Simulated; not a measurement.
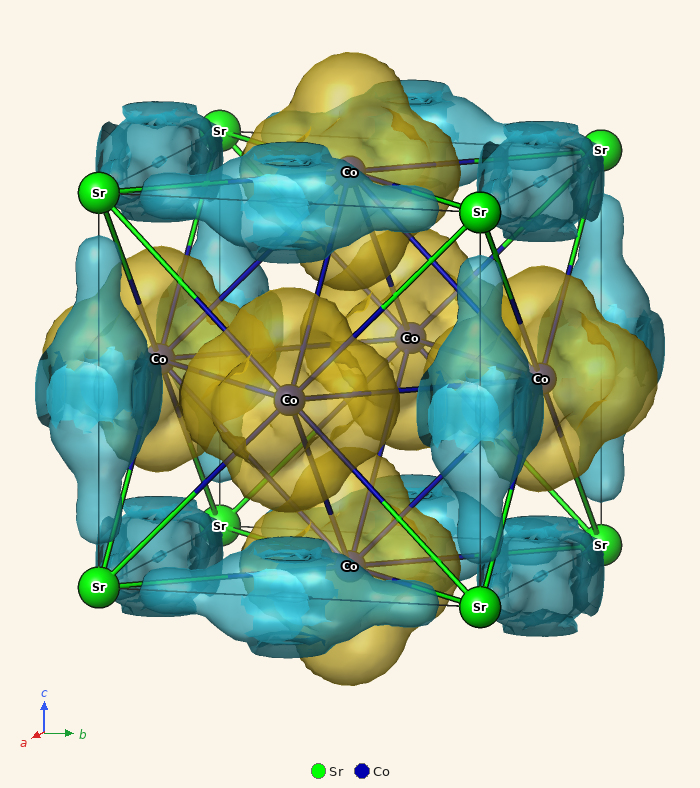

*SrCo₃. Isosurfaces of the spin density (up minus down) at +0.03 (yellow) and −0.03 e/Å³ (cyan), seen at an oblique angle. Sticks mark near contacts.*

Space group Pm-3m; started from the AuCu3 prototype, which need not be the ambient phase; computed pressure about 7 GPa in this cell; spin-polarised.

These are results of DFT HSE06, scalar-relativistic, plane waves, PAW, not measurements.

In a PAW calculation such maps are meaningful between the atoms, not at the nuclei.

> Describe the spin distribution.

The largest spin moments sit on Co: +1.7 μB (×3) in one cell of 4 atoms, with smaller moments on other sites: Sr (up to −0.16 μB): parallel main moments (a ferromagnetic arrangement) in this solution. The cell of the calculation (4 atoms) carries 4.4 μB of net spin moment.

The HSE06 single point behind this (4 atoms in its input) needed 2.5 min of wall time on 2 threads of Arm Neoverse V2, with a peak memory of 2 GiB. The host was shared, and the program was a development build.
